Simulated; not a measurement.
# TlCdAs: from a guess to a relaxed structure, part 3 of 3

Where does this trial cell of TlCdAs go when cell and atoms are let free?

DFT PBE, scalar-relativistic, plane waves, PAW.

### 4 Final relaxation

The end of the coarse run is made exact in the group found at a tolerance of 0.06 Å and reduced to its primitive cell.

The input, input.yaml:

```yaml
crystal:
  lattice:
    - [3.9264076871, 0.0, 0.0]
    - [0.0, 3.9264076871, 0.0]
    - [0.0, 0.0, 5.9362187505]
  atoms:
    - { symbol: Tl, position: [0.0, 0.0, 0.5] }
    - { symbol: Cd, position: [0.5, 0.5, 0.0] }
    - { symbol: As, position: [0.0, 0.0, 0.0] }
basis:
  ecutwfc: 420
kpoints:
  mp_grid: { grid: [12, 12, 8] }
hamiltonian:
  xc: pbe
scf:
  occupations: { method: gaussian, width: 0.1 }
output:
  forces: true
  stress: true
  eigenvalues: true
  write_density: true
  write_potential: true
  elf: true
  volumetric_format: npy
relax:
  adjacent_minimum: "off"
  f_tol: 0.01
  max_steps: 80
  cell: { stress_tol: 0.05 }
```

Run with:

```console
dft run input.yaml --threads 1 --pin off --max-ram 2048MiB --backend cpu --events-out ev --progress --plain --runs-dir out
```

Standard output, shortened:

```text
Warning: RAYON_NUM_THREADS=1 ignored (pool sized by the plan → 1); use --threads N
[...]
Pseudopotentials: kind: paw
Pseudopotential: Tl, paw, valence charge 13, recommended cutoff 420 eV (normal), Tl.paw
Pseudopotential: Cd, paw, valence charge 20, recommended cutoff 420 eV (normal), Cd.paw
Pseudopotential: As, paw, valence charge 15, recommended cutoff 420 eV (normal), As.paw
Functional definition: PBE
[...]
Crystal: 3 atoms, lattice volume = 91.517 Å³
[...]
  F+E_penalty+E_count = -24554.22870081 eV   max|allowed force component| = 1.701e-28 eV/Å   (the final SCF, on the basis selected at the relaxed cell)
  cell:  # Å, volume = 90.4816 Å³
    - [3.9214084600833865, -5.034120095492523e-34, 0.0]
    - [-5.034120095492523e-34, 3.9214084600833865, 0.0]
    - [0.0, 0.0, 5.8840453699512985]
  atoms:
    - { symbol: Tl, position: [1.896882035780388e-35, 1.7244382143458074e-36, 0.5] }
    - { symbol: Cd, position: [0.49999999999999994, 0.49999999999999994, 0.0] }
    - { symbol: As, position: [1.1304650516266959e-35, -4.790106150960575e-36, 0.0] }
```

It took 44 s on 1 thread of Intel Xeon 6975P-C (Granite Rapids), shared host; peak memory 0.69 GiB.

Relaxation path:

```
step  E - E(step 1) (eV/cell)  largest force component (eV/Å)  pressure (GPa)  volume (Å³)
   1                   0.0000                          0.0000           -0.30        91.52
   2                  -0.0010                          0.0000           -0.04        90.73
   3                  -0.0012                          0.0000            0.00        90.60
   4                  -0.0014                          0.0000            0.02        90.48
   5                  -0.0011                          0.0000            0.02        90.48
```

Step 1 is the start. Step 5 repeats the geometry before it on a plane-wave basis chosen anew for that cell, so its energy need not be comparable with the rows above.

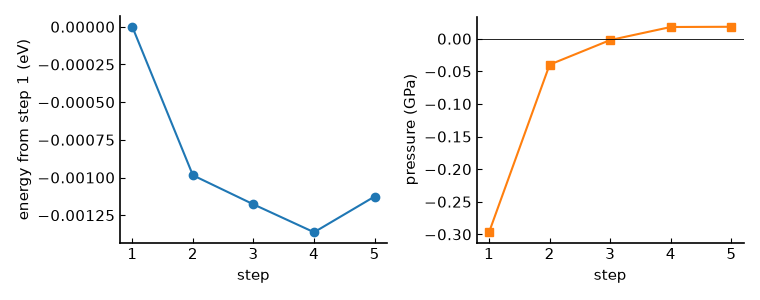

Energy and pressure along the relaxation.

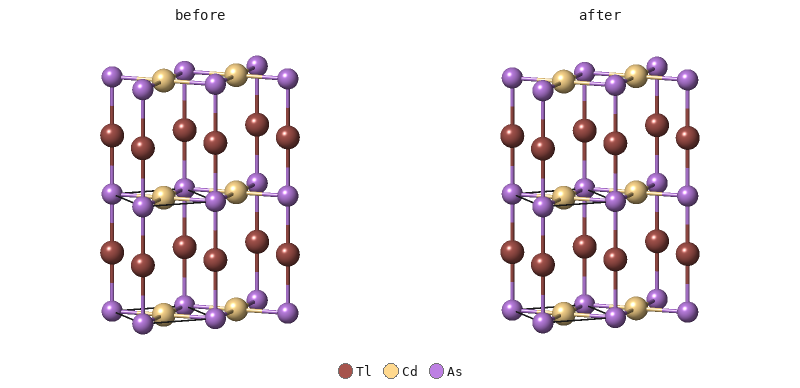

Before and after, at one scale. The change is too small to see at this scale.

|  | before | after | change |
| --- | --- | --- | --- |
| a (Å) | 3.926 | 3.921 | -0.1 % |
| b (Å) | 3.926 | 3.921 | -0.1 % |
| c (Å) | 5.936 | 5.884 | -0.9 % |
| volume (Å³/atom) | 30.51 | 30.16 | -1.1 % |
| shortest distance (Å) | 2.776 | 2.773 | -0.1 % |
| space group (0.01 Å) | P4/mmm | P4/mmm | same |

The run keeps the 16 symmetry operations of the start, so it could not have lowered the symmetry.

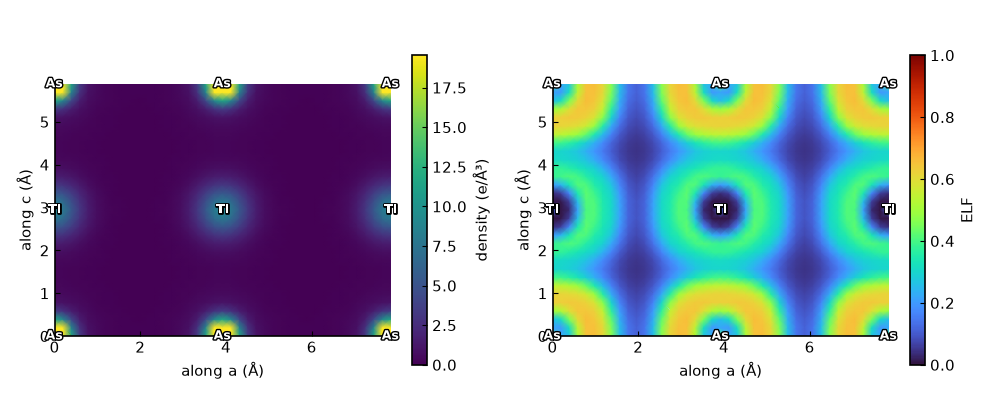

Density (left) and ELF (right) in a lattice plane of the grid's cell (edges 3.92 and 5.88 Å, at 0.000 of the third edge), which holds Tl and As. Only atoms in the plane are labelled; the density scale stops at 19.55 e/Å³. Both are smooth fields of the valence electrons: close to the nuclei they are not physical.

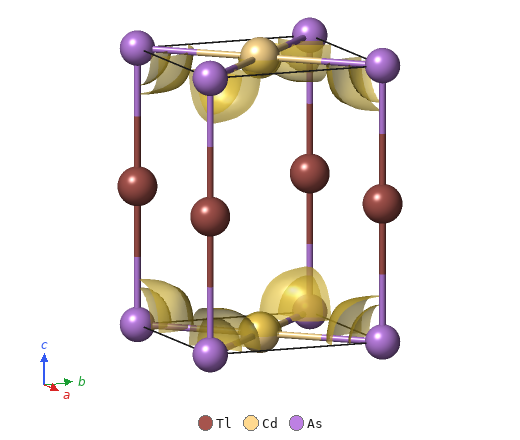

Surface of ELF = 0.62, drawn in one cell.

The highest ELF values outside the cores: 0.68 in the shell around As, 1.0 Å from As.

### 5 A further run, with the input changed

Changes to input.yaml since step 4:

```diff
@@ -16,11 +16,8 @@
 scf:
-  occupations: { method: gaussian, width: 0.1 }
+  occupations: { method: fixed }
+  max_iter: 50
 output:
   forces: true
+  eigenvalues: true
   stress: true
-  eigenvalues: true
-  write_density: true
-  write_potential: true
-  elf: true
-  volumetric_format: npy
 relax:
```

Run with:

```console
dft run input.yaml --threads 1 --pin off --max-ram 2048MiB --backend cpu --events-out ev --progress --plain --runs-dir out
```

Standard output, shortened:

```text
Warning: RAYON_NUM_THREADS=1 ignored (pool sized by the plan → 1); use --threads N
[...]
[... 5 set-up lines as earlier in the session ...]
[...]
Crystal: 3 atoms, lattice volume = 91.517 Å³
[...]
  F+E_penalty+E_count = -24554.05866205 eV   max|allowed force component| = 3.287e-29 eV/Å   (the final SCF, on the basis selected at the relaxed cell)
  cell:  # Å, volume = 94.0549 Å³
    - [3.8736603768556606, -1.678040031830841e-34, 0.0]
    - [-1.678040031830841e-34, 3.8736603768556606, 0.0]
    - [0.0, 0.0, 6.268132354741598]
  atoms:
    - { symbol: Tl, position: [5.026418054407964e-35, -6.386808201280772e-38, 0.5] }
    - { symbol: Cd, position: [0.5000000000000001, 0.5000000000000001, 0.0] }
    - { symbol: As, position: [5.045578479011807e-35, 3.1934041006403846e-37, 0.0] }
```

It took 89 s on 1 thread of Intel Xeon 6975P-C (Granite Rapids), shared host; peak memory 0.68 GiB.

### 6 A look at that input

This run ends as converged, with warnings (band overlap at count, metallic iterate). That alone doesn't make the input a sound one.

In the input, scf.occupations.method is fixed; scf.occupations.width is missing. The risk: fixed occupations where they can't hold. It still converged here, which does not make the setting sound.

To undo it: set scf.occupations.method to gaussian and scf.occupations.width to 0.1.

```csv
run,ending,energy change,pressure (GPa),gap (eV),force (eV/Å),cycles,time
step 4,converged,0,0.0,0.00,0.00,-,44 s
altered,converged,+54.9 meV/atom (σ→0),0.0,0.00,0.00,65,89 s
```

Changing the smearing moves the energy by +54.9 meV/atom (σ→0 values), and the final volume goes from 90.48 to 94.05 Å³.

### 7 What came out

The summary covers parts 1 to 3. Changes of volume or cell count from the first structure of part 1.

```
                              quantity                                                                      value
symmetry at the end (tolerance 0.05 Å)                                               space group P4/mmm (No. 123)
                     conventional cell  a = 3.921 Å, b = 3.921 Å, c = 5.884 Å, α = 90.00°, β = 90.00°, γ = 90.00°
                                volume                                                              30.16 Å³/atom
              energy over the elements                                                              +0.17 eV/atom
                       gap on the mesh                                                               none (metal)
```

The space group P4/mmm (No. 123) is kept, and the volume per atom grows by 9.2 % from the first guess. The formation energy is positive, so the separate elements lie lower. No finished test with a distortion of lower symmetry is shown, so the end may be a saddle point. The runs treat Tl without spin-orbit coupling.
